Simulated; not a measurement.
# Band structure of honeycomb InP monolayer

Honeycomb InP monolayer; a = 4.203 Å in the plane. The plot shows bands computed with PBE (a plane-wave cutoff of 420 eV and 12 × 12 × 1 k-points). Zero is the top of the valence band.

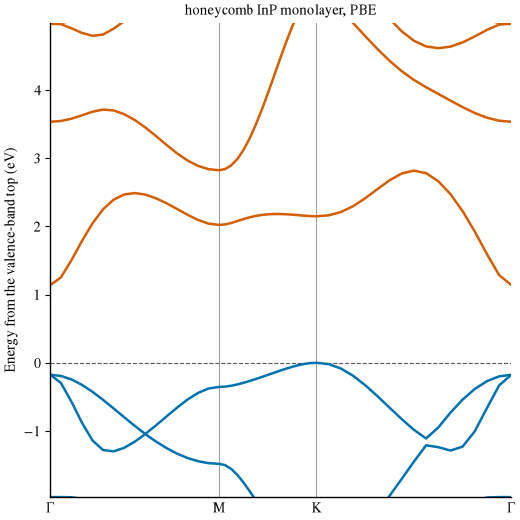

On the lines shown, the highest filled state is at K, the lowest empty one at Γ. That makes an indirect gap of 1.14 eV. Vertical transitions start at 1.31 eV, at Γ. Gaps from PBE tend to fall short of measured ones, often by a third or more. Spin–orbit coupling is left out.

| point | highest filled (eV) | lowest empty (eV) | difference (eV) |
| --- | --- | --- | --- |
| Γ | −0.18 | 1.14 | 1.31 |
| M | −0.35 | 2.02 | 2.38 |
| K | 0.00 | 2.15 | 2.15 |

Run time: 8.6 s on 2 threads of Arm Neoverse V2, shared host (SCF, bands and DOS, PBE-D3(BJ), InP, 2 atoms, k-mesh 12×12×1, cutoff 420 eV).
